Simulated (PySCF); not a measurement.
**Single-point calculation, with input and output: GeH$_{4}$O$_{2}$**

GeH$_{4}$O$_{2}$, SMILES [OH][GeH2][OH], computed with CAM-B3LYP/cc-pVDZ, RKS (PySCF 2.14.0).

The geometry comes from this level: PBE0-D4/def2-TZVP.

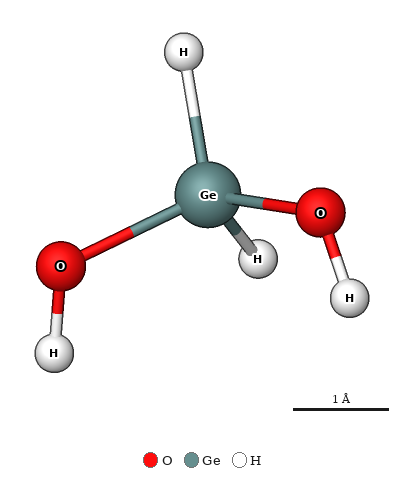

Fig. 1: The structure as given in the input (ball-and-stick view, seen at an oblique angle). Sticks mark near contacts.

Input file (calc.py):
```python
# [OH][GeH2][OH]
from pyscf import gto, dft

mol = gto.Mole()
mol.atom = '''
O     -2.818149    -0.786126    -0.328623
Ge     0.044409     0.712427     0.576933
O      2.546217    -1.509702     0.757024
H     -3.089513    -0.791228    -2.120462
H      0.686726     2.759945    -1.396697
H     -0.325978     1.631023     3.283021
H      3.071939    -2.145217    -0.857558
'''
mol.max_memory = 1860
mol.verbose = 3
mol.unit = 'bohr'
mol.basis = 'cc-pvdz'
mol.spin = 0
mol.build()

mf = dft.RKS(mol, xc='cam-b3lyp')
mf.conv_tol = 1e-10
mf.grids.level = 5
mf.kernel()
if not mf.converged:
    mf = mf.newton().run(mf.mo_coeff, mf.mo_occ)

e_final = mf.e_tot
print('Final energy', e_final)
```

Run on 1 thread of Arm Neoverse V2, 112 GiB of memory available, shared host.

Run as:
```bash
OMP_NUM_THREADS=1 python calc.py
```

Log:
```
converged SCF energy = -2229.92898983782
Final energy -2229.928989837819
```

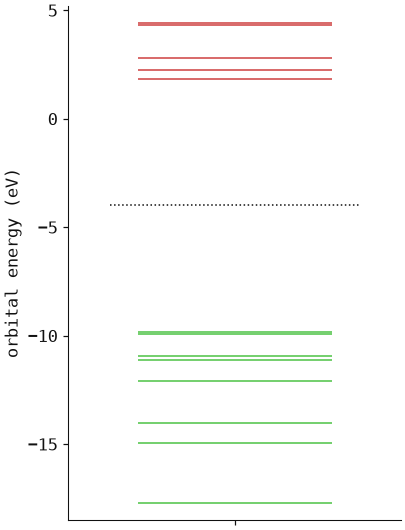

Fig. 2: Orbital energies near the frontier; the dotted line parts filled from empty levels, and levels within 0.02 eV of each other stand side by side. Highest filled −9.82 eV, lowest empty 1.83 eV, 11.65 eV apart.

Summary:

```csv
quantity,value
outcome,converged
total energy,−2229.928990 hartree
basis functions,75
HOMO,−9.82 eV
LUMO,1.83 eV
dipole moment,2.63 D
wall time,25 s
peak memory,0.36 GiB
```
